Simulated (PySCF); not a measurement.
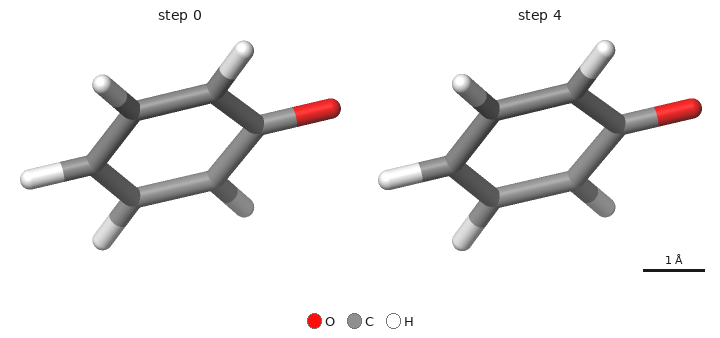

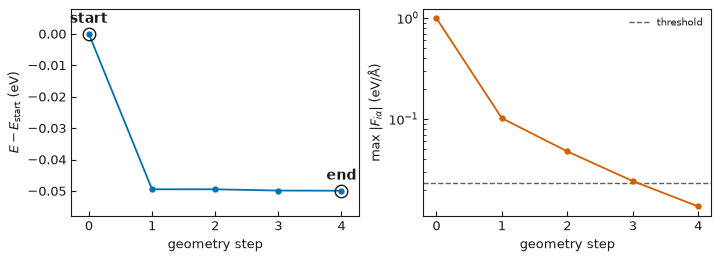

First and last geometry of a relaxation of C₆H₅O (charge −1), with the history of the run. Style: stick. Shown from a free direction.

The start comes from GFN2-xTB.

The calculation used PBE0-D3(BJ)/def2-SVP geometry optimisation, gas phase in PySCF 2.14.0, density-fitted response routines. 

What do the curves and the structures tell?

It converged. The largest move after the best rigid fit is that of an H atom, 0.035 Å. Largest moves by element: H 0.035 Å, C 0.027 Å, O 0.018 Å. Some distances before and after: C–C 1.432 → 1.451 Å, C–C 1.372 → 1.387 Å, C–C 1.390 → 1.403 Å, C–H 1.090 → 1.099 Å. After 4 geometry steps the energy has fallen by 0.050 eV. Largest force component: 0.99 eV/Å at the start, 0.014 eV/Å at the end. The run took about 24 core-seconds on a shared host.

```csv
step,"E − E(0), eV","largest force component, eV/Å"
0,0.0000,0.9941
1,-0.0495,0.1019
2,-0.0495,0.0479
3,-0.0499,0.0244
4,-0.0499,0.0137
```

Limits of the set-up: the basis has no diffuse functions, which an anion needs.
